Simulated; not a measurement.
A series of calculations on GeH2F4

**1. Relaxation**

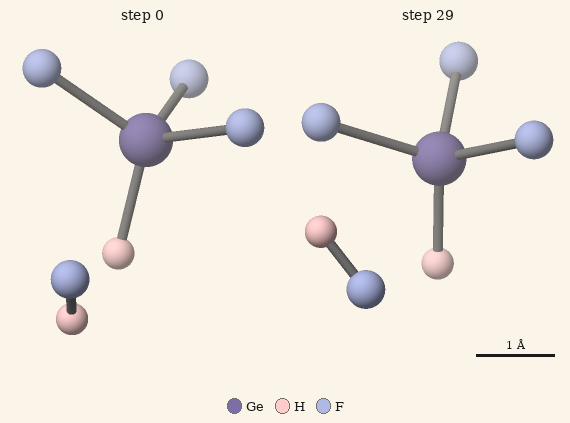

The structure of GeH₂F₄ before (left) and after (right) a relaxation, at one scale.

Style: ball-and-stick. Shown from a free direction.

The run was meant to prepare an end point of a later path (reaction) calculation, from a guessed geometry; whether the relaxed structure still is that end point isn't judged here.

Level of theory: RKS PBE/def2-SVP. Set-up: no spin polarisation; force threshold 0.03 eV/Å; at most 50 steps.

Question: Describe what moved and what it gained.

Answer: An H atom moves most after the best rigid fit: 1.32 Å. Largest moves by element: H 1.32 Å, F 0.71 Å, Ge 0.27 Å. Near-neighbour distances that change, for instance: F–Ge 2.878 → 2.666 Å, F–Ge 1.730 → 1.769 Å, F–H 0.931 → 0.949 Å, Ge–H 1.545 → 1.528 Å. Among the angles between lasting bonds that change: H–Ge–F 113.3° → 116.8°, F–Ge–F 105.7° → 102.3°. The energy falls by 8.21 kcal/mol in 24 accepted moves (29 points after the start). Largest force component: 0.28 eV/Å at the start, 0.023 eV/Å at the end. The line search rejected the trial steps at points 11, 14, 18, 25, 27 of the run, counted from 0. The forces were under the threshold at step 7 (counted from 0), but the run went on from there. Cost: 48 s on 2 threads of Arm Neoverse V1 (shared host), peak memory 0.13 GiB.

**2. Relaxation**

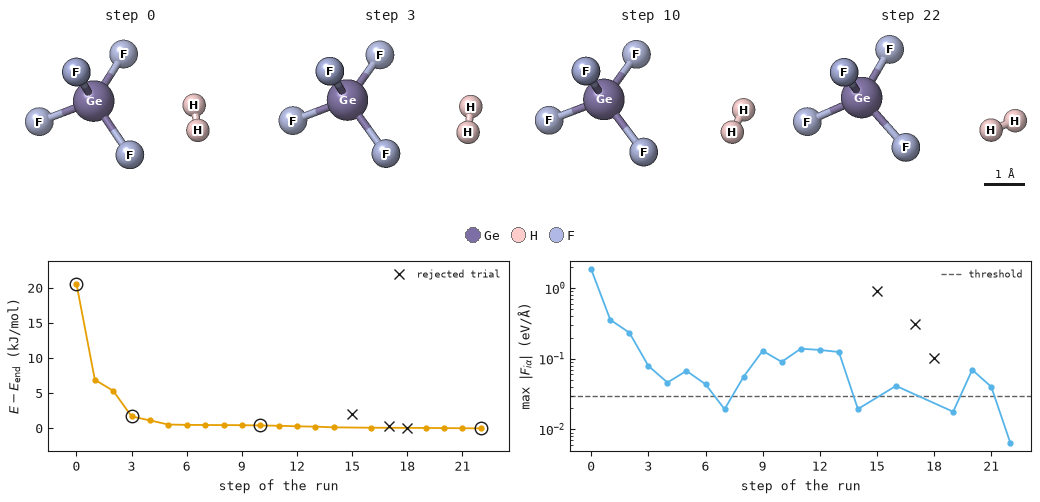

Frames of a relaxation of GeH$_{2}$F$_{4}$, marked on the history of the run. Style: ball-and-stick. Shown at a tilt.

The run was meant to prepare an end point of a later path (reaction) calculation, from a guessed geometry; whether the relaxed structure still is that end point isn't judged here.

These are results of an electronic-structure code, RKS PBE/def2-SVP, not measurements. Settings: no spin polarisation; force threshold 0.03 eV/Å; at most 50 steps.

**Describe the path.**

The energy falls by 20.6 kJ/mol in 19 accepted moves (22 points after the start). The largest force component goes from 1.8 to 0.0064 eV/Å. The line search rejected the trial steps at points 15, 17, 18 of the run, counted from 0. The forces were under the threshold at step 7 (counted from 0), but the run went on from there. The largest move after the best rigid fit is that of an H atom, 1.15 Å. By element the largest moves are H 1.15 Å, F 0.39 Å, Ge 0.33 Å. Near-neighbour distances that change, for instance: H–H 0.721 → 0.769 Å, F–Ge 1.702 → 1.724 Å, F–Ge 1.724 → 1.719 Å. Bond angles that change, for instance: F–Ge–F 116.5° → 109.5°, F–Ge–F 107.2° → 109.6°. The run took 35 s on 2 threads of Arm Neoverse V1, on a shared host, peak memory 0.13 GiB. From step 0 to 3: an H atom moves most (0.45 Å), energy −18.9 kJ/mol. From step 3 to 10: an H atom moves most (0.35 Å), energy −1.30 kJ/mol. From step 10 to 22: an H atom moves most (0.39 Å), energy −0.41 kJ/mol.

```tsv
step	E − E(0), kJ/mol	largest force component, eV/Å	note
0	0.00	1.8486	
1	-13.66	0.3570	
2	-15.24	0.2347	
3	-18.88	0.0793	
4	-19.46	0.0461	
5	-20.04	0.0674	
6	-20.09	0.0436	
7	-20.11	0.0193	
8	-20.12	0.0558	
9	-20.13	0.1295	
10	-20.18	0.0905	
11	-20.22	0.1390	
12	-20.30	0.1334	
13	-20.34	0.1248	
14	-20.44	0.0194	
15	-18.52	0.9093	rejected
16	-20.50	0.0413	
17	-20.32	0.3149	rejected
18	-20.49	0.1035	rejected
19	-20.53	0.0178	
20	-20.55	0.0697	
21	-20.57	0.0401	
22	-20.59	0.0064
```

**3. Path**

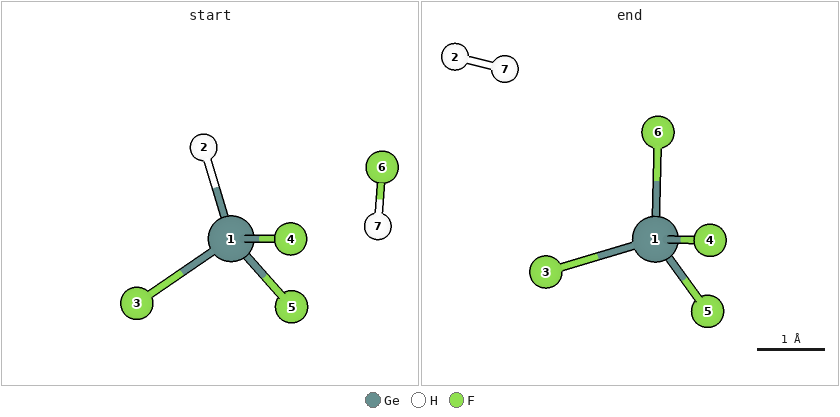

The two relaxed end points of a path for GeH2F4. A ball-and-stick model, seen at a tilt.

These are results of an electronic-structure code, RKS PBE/def2-SVP, not measurements.

Run with 5 movable images; climbing image; force threshold 0.05 eV/Å; iteration limit 60.

Start:
```xyz
7

Ge    0.2325    0.1235    0.1158
H     0.7066    0.3643    1.5480
F     1.5764   -0.3120   -0.8935
F    -0.5152    1.4571   -0.6923
F    -0.8492   -1.2620   -0.0801
F    -1.9980    0.2030    1.5745
H    -2.0394   -0.5739    1.0310
```

End:
```xyz
7

Ge   -0.5579    0.0127   -0.7208
H     0.2046   -0.0611    3.3914
F     1.0758   -0.1811   -0.2212
F    -0.7055    1.4418   -1.6662
F    -1.0410   -1.3502   -1.6519
F    -1.5729    0.1418    0.6666
H    -0.2894   -0.0039    2.8056
```

Q: What barrier does the band find between them, and by what path?

A: The highest point, image 3, lies 34.9 kcal/mol above the start and 34.1 kcal/mol above the end; the end is at +0.8 kcal/mol relative to the start. Breaking: F6–H7 (0.95 → 1.26 at the top → 2.50 Å), Ge1–H2 (1.53 → 1.80 at the top → 4.18 Å). Forming: Ge1–F6 (2.67 → 1.95 at the top → 1.72 Å), H2–H7 (2.95 → 0.98 at the top → 0.77 Å). The band converged in 11 iterations. The largest component of the band force went from 69 to 0.013 eV/Å. The climbing image converged on the top of the path. Its vibrational analysis gives one imaginary mode (1005i cm⁻¹), as a transition state must have.

Energies of the converged images:

```
image  path (Å)  E (kcal/mol)
    0      0.00           0.0
    1      0.98           4.7
    2      1.96           8.9
    3      2.94          34.9
    4      3.92          10.1
    5      4.89           1.5
    6      5.86           0.8
```

The geometry at the top of the path:

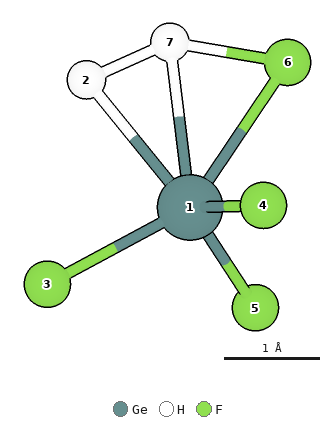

The run took 86 s on 2 threads of Arm Neoverse V1, on a shared host, peak memory 0.14 GiB.
